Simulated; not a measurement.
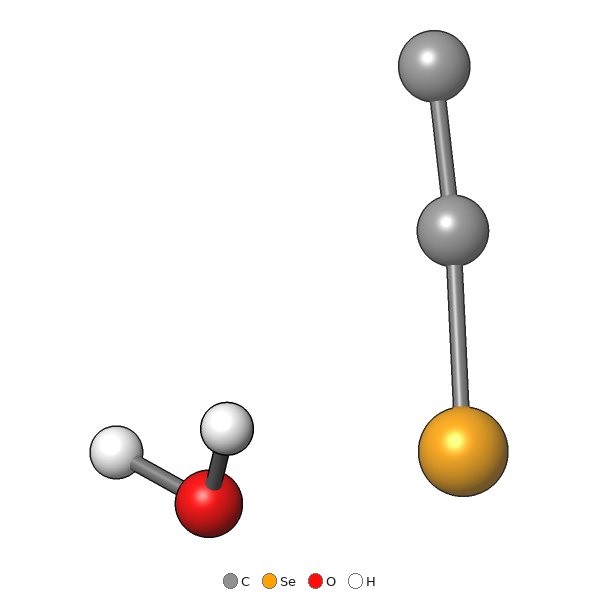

A ball-and-stick model of a molecule. Every bond is drawn as one stick, whatever its order.

The geometry was computed by an optimisation with PBE0-D4/def2-TZVP. No frequency run is at hand to confirm it as a minimum.

Q: Give the formula.

A: C2H2OSe, 6 atoms: 2 carbon, 2 hydrogen, 1 oxygen and 1 selenium. Judged by distances it falls into 2 fragments: C2Se, H2O.

Q: How many atoms are distinct by symmetry?

A: 5: 1 C, 1 C, 1 Se, 1 O, 2 H.

Timing: the PBE0-D4/def2-TZVP run behind this (6 atoms in its input) needed 29 s of wall time on 2 threads of Intel Xeon 6975P-C. The host was shared, and the program was a development build.
